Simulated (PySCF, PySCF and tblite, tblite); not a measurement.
# C₅H₈S₂: a path driven as rotation about a bond, and NMR exchange, part 2 of 2

PySCF and tblite. Atoms count from 0.

## 7. Shieldings, saddle of leg 1: PBE0/pcSseg-1

Job settings and geometry (Å):

```
{"job": {"kind": "nmr", "xc": "PBE0", "basis": "pcSseg-1", "pop": false}, "charge": 0, "multiplicity": 1}
C     -2.356830    -0.124351     0.746701
C     -1.346707    -0.913585    -0.009803
S     -1.414721    -2.533505    -0.125570
C     -0.275158    -0.160503    -0.674940
C      0.926032     0.071017    -0.151945
C      2.022228     0.804743    -0.850283
S      1.282317    -0.483917     1.498251
H     -1.864416     0.374169     1.583602
H     -2.782672     0.652149     0.110540
H     -3.146574    -0.767316     1.125831
H     -0.502329     0.190941    -1.673442
H      2.313093     1.688688    -0.282424
H      2.897751     0.164124    -0.957241
H      1.697362     1.116095    -1.840124
H      2.550623    -0.078750     1.500847
```

The log of the run:

```text
coarse grid: 13640 points
cycle   1  E = -991.0148639600  dE =  8.686e-01  |g| = 4.102e-01  |ddm| = 3.706e+00
cycle   2  E = -990.9831024713  dE =  3.176e-02  |g| = 5.632e-01  |ddm| = 1.033e+00
cycle   3  E = -991.0589754354  dE = -7.587e-02  |g| = 1.587e-01  |ddm| = 6.760e-01
cycle   4  E = -991.0652939169  dE = -6.318e-03  |g| = 4.900e-02  |ddm| = 2.293e-01
cycle   5  E = -991.0658785219  dE = -5.846e-04  |g| = 1.951e-02  |ddm| = 7.256e-02
cycle   6  E = -991.0659729529  dE = -9.443e-05  |g| = 3.509e-03  |ddm| = 1.995e-02
cycle   7  E = -991.0659756619  dE = -2.709e-06  |g| = 1.623e-03  |ddm| = 6.156e-03
final grid: 122512 points
cycle   8  E = -991.1128755583  dE = -1.456e-05  |g| = 1.234e-02  |ddm| = 3.408e-02
cycle   9  E = -991.1127796174  dE =  9.594e-05  |g| = 2.197e-02  |ddm| = 3.768e-02
cycle  10  E = -991.1129125566  dE = -1.329e-04  |g| = 3.710e-03  |ddm| = 2.826e-02
cycle  11  E = -991.1129161044  dE = -3.548e-06  |g| = 5.085e-04  |ddm| = 4.037e-03
cycle  12  E = -991.1129161636  dE = -5.917e-08  |g| = 1.777e-04  |ddm| = 6.676e-04
cycle  13  E = -991.1129161709  dE = -7.306e-09  |g| = 5.029e-05  |ddm| = 2.077e-04
cycle  14  E = -991.1129161716  dE = -6.576e-10  |g| = 1.638e-05  |ddm| = 8.475e-05
converged SCF energy = -991.1129161716

GIAO shielding tensors (ppm)
atom      isotropic    diamagn.    paramagn.     s11        s22        s33       span
  0 C      141.287     247.404    -106.116    117.112    125.028    181.723     64.611
  1 C      -91.191     258.878    -350.069   -266.889   -146.957    140.273    407.162
  2 S     -631.458    1056.627   -1688.085  -2022.387   -454.054    582.066   2604.453
  3 C       47.317     256.974    -209.657    -47.077     78.820    110.206    157.283
  4 C       49.996     263.558    -213.562    -40.601     42.528    148.061    188.662
  5 C      157.574     247.044     -89.470    134.007    149.063    189.653     55.646
  6 S      510.925    1056.918    -545.994    353.709    431.061    748.005    394.295
  7 H       28.333      29.296      -0.962     25.065     29.494     30.442      5.377
  8 H       28.700      28.815      -0.115     25.381     28.305     32.413      7.031
  9 H       28.390      28.987      -0.597     25.078     28.061     32.031      6.953
 10 H       25.207      33.644      -8.437     23.163     25.231     27.227      4.064
 11 H       29.668      29.554       0.114     25.942     28.184     34.879      8.937
 12 H       29.686      28.957       0.730     26.000     28.053     35.006      9.005
 13 H       29.744      30.091      -0.346     25.778     27.844     35.612      9.834
 14 H       29.182      30.928      -1.747     22.897     27.846     36.803     13.906
```

It took 25 s on 1 thread of AMD EPYC 7B13, shared host; peak memory 0.81 GiB.

In short: HOMO -6.16 eV, LUMO -2.05 eV; dipole 3.52 D.

The fields below are evaluated on a grid from the run's orbitals.

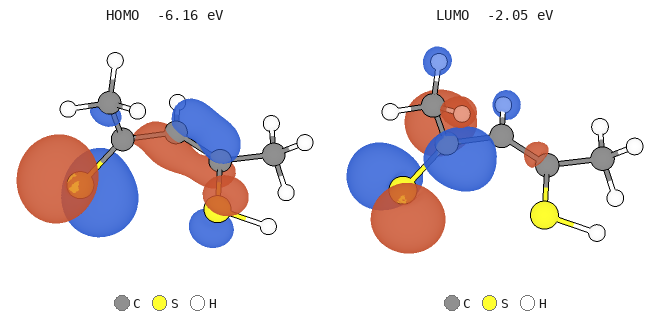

PBE0/pcSseg-1 orbitals near the gap, drawn at the value that encloses 70 % of each; the two colours are the two signs.

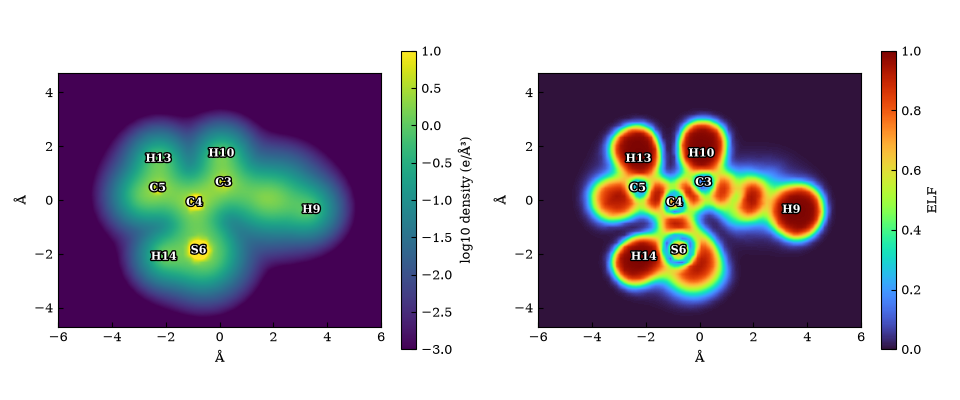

Density (left) and ELF (right) in a plane through or near 8 of the atoms.

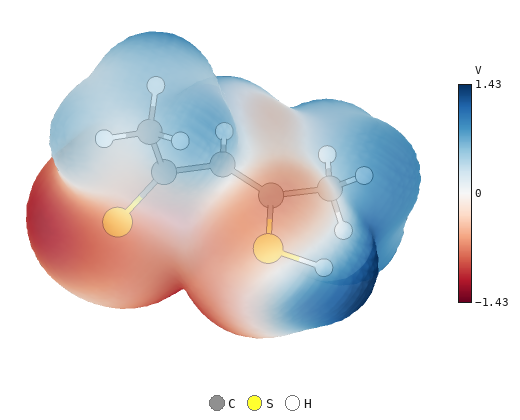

Electrostatic potential on the surface of density 0.002 e/bohr³; red is low, blue high. It runs from -1.30 V near S2 to 1.43 V near H14.

## 8. Shieldings, end: PBE0/pcSseg-1

Job settings and geometry (Å):

```
{"job": {"kind": "nmr", "xc": "PBE0", "basis": "pcSseg-1", "pop": false}, "charge": 0, "multiplicity": 1}
C     -2.681723    -0.258038     0.304207
C     -1.244517    -0.604128     0.518992
S     -0.827727    -1.869438     1.493086
C     -0.268068     0.184164    -0.135330
C      1.076437     0.008476    -0.050001
C      2.031272     0.892542    -0.779501
S      1.770200    -1.258073     0.913613
H     -2.874345     0.763072     0.634300
H     -2.927256    -0.316610    -0.756378
H     -3.322502    -0.938938     0.857061
H     -0.632009     0.993817    -0.754938
H      2.697212     1.394378    -0.077116
H      2.645145     0.306210    -1.463645
H      1.496779     1.647408    -1.351581
H      3.046919    -0.907284     0.586651
```

The log of the run:

```text
coarse grid: 13640 points
cycle   1  E = -991.0217730097  dE =  9.464e-01  |g| = 4.149e-01  |ddm| = 3.803e+00
cycle   2  E = -990.9503038295  dE =  7.147e-02  |g| = 6.411e-01  |ddm| = 1.550e+00
cycle   3  E = -991.0711458848  dE = -1.208e-01  |g| = 1.519e-01  |ddm| = 1.114e+00
cycle   4  E = -991.0774843007  dE = -6.338e-03  |g| = 3.897e-02  |ddm| = 2.286e-01
cycle   5  E = -991.0778392858  dE = -3.550e-04  |g| = 1.891e-02  |ddm| = 9.169e-02
cycle   6  E = -991.0779498601  dE = -1.106e-04  |g| = 4.286e-03  |ddm| = 3.399e-02
cycle   7  E = -991.0779533604  dE = -3.500e-06  |g| = 2.399e-03  |ddm| = 6.326e-03
final grid: 122512 points
cycle   8  E = -991.1252209981  dE = -2.422e-05  |g| = 1.110e-02  |ddm| = 4.091e-02
cycle   9  E = -991.1251493935  dE =  7.160e-05  |g| = 1.907e-02  |ddm| = 3.364e-02
cycle  10  E = -991.1252511146  dE = -1.017e-04  |g| = 2.632e-03  |ddm| = 2.696e-02
cycle  11  E = -991.1252531425  dE = -2.028e-06  |g| = 4.356e-04  |ddm| = 4.087e-03
cycle  12  E = -991.1252531811  dE = -3.862e-08  |g| = 1.792e-04  |ddm| = 6.038e-04
cycle  13  E = -991.1252531885  dE = -7.361e-09  |g| = 6.167e-05  |ddm| = 2.872e-04
cycle  14  E = -991.1252531896  dE = -1.118e-09  |g| = 1.785e-05  |ddm| = 1.229e-04
cycle  15  E = -991.1252531897  dE = -9.277e-11  |g| = 3.128e-06  |ddm| = 2.744e-05
converged SCF energy = -991.1252531897

GIAO shielding tensors (ppm)
atom      isotropic    diamagn.    paramagn.     s11        s22        s33       span
  0 C      145.138     246.350    -101.212    119.076    130.800    185.537     66.461
  1 C      -49.499     259.020    -308.518   -196.717    -95.895    144.117    340.834
  2 S     -289.909    1057.760   -1347.669  -1362.783   -197.067    690.122   2052.905
  3 C       57.575     253.991    -196.416    -38.972     68.865    142.833    181.805
  4 C       15.194     263.002    -247.807    -68.506    -31.596    145.685    214.191
  5 C      154.663     246.939     -92.276    130.985    145.387    187.617     56.633
  6 S      377.526    1053.028    -675.502     97.327    459.498    575.752    478.425
  7 H       28.679      28.408       0.272     24.923     28.027     33.088      8.165
  8 H       28.680      28.421       0.259     24.910     28.047     33.084      8.174
  9 H       28.669      28.605       0.064     24.368     29.119     32.519      8.151
 10 H       24.235      34.609     -10.374     21.542     21.572     29.591      8.049
 11 H       29.259      28.828       0.431     25.062     28.096     34.619      9.557
 12 H       29.264      28.835       0.429     25.062     28.112     34.617      9.556
 13 H       29.454      30.233      -0.779     24.515     28.451     35.395     10.880
 14 H       27.150      29.204      -2.054     19.829     27.860     33.759     13.929
```

Run time: 20 s. Hardware: 1 thread of AMD EPYC 7B13, shared host; peak memory 0.81 GiB.

In short: HOMO -5.91 eV, LUMO -2.16 eV; dipole 3.94 D.

## 9. The path in numbers

Job settings and geometry (Å):

```
{"job": {"smiles": "CC(=S)C=C(C)S", "charge": 0, "mult": 1, "motion": "rotation", "what": "diene or enone", "atoms": [1, 3], "drives": [{"terms": [["t", [0, 1, 3, 4], 0.25], ["t", [0, 1, 3, 10], 0.25], ["t", [2, 1, 3, 4], 0.25], ["t", [2, 1, 3, 10], 0.25]], "by": 180, "n": 12}], "study": "path", "level": {"kind": "nmr", "xc": "PBE0", "basis": "pcSseg-1"}, "fields": [400, 500, 800], "first": 5, "seed": 490, "kind": "path"}, "charge": 0, "multiplicity": 1}
C     -1.978476    -0.469813     1.069657
C     -1.549702    -0.699937    -0.337222
S     -2.587375    -1.406642    -1.404971
C     -0.255220    -0.326745    -0.805600
C      0.775004     0.259288    -0.157309
C      2.062123     0.565594    -0.851640
S      0.726840     0.720115     1.537566
H     -1.319623    -0.996472     1.761533
H     -1.936127     0.592522     1.314240
H     -2.996229    -0.825194     1.210240
H     -0.089889    -0.557640    -1.851102
H      2.269390     1.635936    -0.818386
H      2.890361     0.045174    -0.369010
H      2.018496     0.254688    -1.892210
H      1.966013     1.217115     1.572302
```

The log of the run:

```text
stationary points (kcal/mol above the start)
  n  kind          group   xTB      DFT    lowest mode
  0  minimum      Cs       0.00     0.00      54.0
  1  saddle       C1       7.44     6.56     -64.1
  2  minimum      Cs      -2.10    -1.15      70.6

GFN2-xTB energies: T/K, barrier G, reaction G (kcal/mol), k forward, k back (1/s)
 150.00     6.43    -2.27   2.71e+03       1.35
 200.00     6.42    -2.27   8.06e+05   2.68e+03
 250.00     6.42    -2.26   2.52e+07   2.69e+05
 298.15     6.44    -2.23   2.37e+08   5.46e+06
 350.00     6.46    -2.20   1.34e+09   5.65e+07
 400.00     6.50    -2.17   4.69e+09   3.08e+08
 500.00     6.59    -2.07   2.74e+10   3.39e+09

PBE0/pcSseg-1 + D3(BJ) energies: T/K, barrier G, reaction G (kcal/mol), k forward, k back (1/s)
 150.00     5.54    -1.31   5.26e+04        656
 200.00     5.53    -1.31   7.46e+06   2.77e+05
 250.00     5.54    -1.30    1.5e+08    1.1e+07
 298.15     5.55    -1.28   1.06e+09   1.23e+08
 350.00     5.58    -1.24   4.79e+09   8.01e+08
 400.00     5.61    -1.21   1.43e+10   3.13e+09
 500.00     5.71    -1.12   6.67e+10   2.17e+10
```

Barriers by level (kcal/mol; entropies in cal/(mol K)). Zero-point and thermal terms come from xTB in every row. ΔG‡ leaves symmetry out; the rate counts equivalent paths (a factor of 2); effective ΔG‡, where given, is the barrier that would give that rate by Eyring's equation alone:

```
                 level   ΔE‡  with zero-point   ΔH‡   ΔS‡  ΔG‡ (298 K)  ΔE of reaction  k at 298 K (1/s)  effective ΔG‡
              GFN2-xTB  7.44             6.47  6.36  -0.3         6.44           -2.11           2.4e+08           6.03
PBE0/pcSseg-1 + D3(BJ)  6.56             5.58  5.47  -0.3         5.55           -1.15           1.1e+09           5.14
```

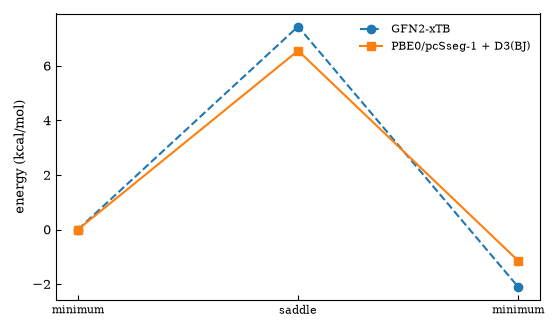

The xTB stationary points, at both levels.

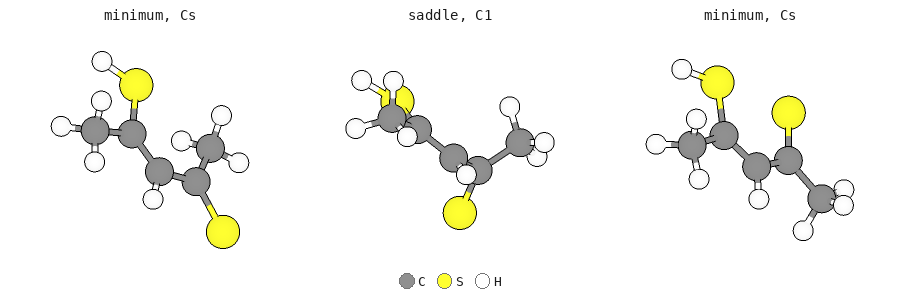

The stationary points in order.

Sites that the driver pairs across this motion, and where their lines would merge (no couplings; faster rotations or exchange between molecules can average them sooner):

```
nucleus                            sites: shielding (ppm)  proton frequency (MHz)  spread (Hz)  coalescence (K)  lines at 298 K
    13C                          C4: 39.2; C4 (end): 15.2                     800         4825        not given               –
    13C                          C3: 43.9; C3 (end): 57.6                     800         2745        not given               –
    13C                        C1: -61.5; C1 (end): -49.5                     800         2423        not given               –
     1H                      H14: 27.95; H14 (end): 27.15                     800          639        not given               –
    13C                        C5: 153.4; C5 (end): 154.7                     800          256        not given               –
     1H        H7, H8, H9: 28.39; H7, H8, H9 (end): 28.68                     800          227        not given               –
     1H  H11, H12, H13: 29.46; H11, H12, H13 (end): 29.33                     800          105        not given               –
    13C                        C0: 145.5; C0 (end): 145.1                     800           71        not given               –
```

A dash: the driver gave no coalescence for this row (it judged the minor form too scarce).

Rows that set an atom against itself at the end compare its shielding in the two forms.

## 10. What came out

What follows sums up all 2 parts.

```
                        quantity                             value
barrier (PBE0/pcSseg-1 + D3(BJ))  ΔE‡ 6.6, ΔG‡(298 K) 5.5 kcal/mol
              barrier (GFN2-xTB)                  ΔE‡ 7.4 kcal/mol
                   rate at 298 K                       1.1e+09 s⁻¹
                 end of the path      -1.1 kcal/mol from the start
```

What this shows: The barrier is 6.6 kcal/mol at the DFT level (xTB: 7.4); with thermal terms and the count of paths the DFT value gives a rate of 1.1e+09 s⁻¹ at 298 K. An error of 1.4 kcal/mol changes that rate tenfold.
